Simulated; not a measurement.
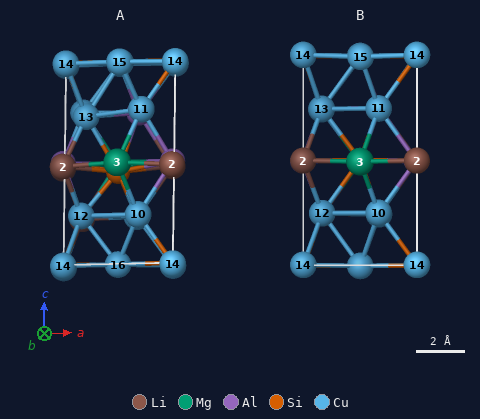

Two geometries of a crystal of Li₂MgAl₂Cu₉Si₂ (a generated structure, set up in P1) (coarse preliminary run), drawn at one scale. One is the start of a relaxation, the other its converged end. A ball-and-stick model of the cell of the calculation (origin shifted), seen along the b axis.

Computed with DFT PBE, scalar-relativistic, plane waves, PAW. Settings: plane-wave cutoff 420 eV; k-point mesh 3 × 3 × 2; occupations gaussian; smearing width 0.1 eV; mesh shifted by (0, 0, 0.5); no spin polarisation; cell and atoms relaxed; force threshold 0.04 eV/Å; at most 50 steps.

**Which geometry has the lower energy?**

Structure A is the relaxed one. Case: elements placed on the hcp lattice with unlike neighbours. The energy falls by 1.296 eV per cell of the calculation in 7 accepted moves (8 points after the start). Largest force component: 0.8 eV/Å at the start, 0.03 eV/Å at the end. The pressure goes from −9.46 to −0.03 GPa. At 1 point the geometry stayed and the basis and grid were re-selected for the new cell (energy shift of 11.9 meV per cell of the calculation at most each time). The largest move relative to the cell is that of a Si atom, 0.38 Å along [−1 2 −3]. By element the largest moves are Si 0.38 Å, Cu 0.34 Å, Mg 0.22 Å, Li 0.18 Å, Al 0.17 Å. The drawn cell changes as follows: a 5.539 → 5.315 Å (−4.1 %), b 5.539 → 5.295 Å (−4.4 %), c 8.863 → 8.539 Å (−3.7 %), α 90.0° → 91.8°, β 90.0° → 87.8°, γ 120.0° → 119.6°; the volume changes by −11.4 %. Among the contacts that change: Cu–Si 2.682 → 3.313 Å, Cu–Si 2.793 → 2.424 Å, Cu–Si 2.756 → 2.424 Å, Cu–Si 2.732 → 2.416 Å. The space group stays P1 (No. 1).

Limits of the set-up: the k-point mesh is coarse for a cell with partly filled bands.

The PBE cell relaxation behind this (16 atoms in its input) took 89 s (wall time) on 4 threads of Arm Neoverse V2, with a peak memory of 0.95 GiB. Command: `dft run input.yaml --threads 4 --pin off --max-ram 9216MiB --backend cpu --events-out ev --progress --plain --runs-dir out`. The host was shared, so the time is rough. The program was a development build.
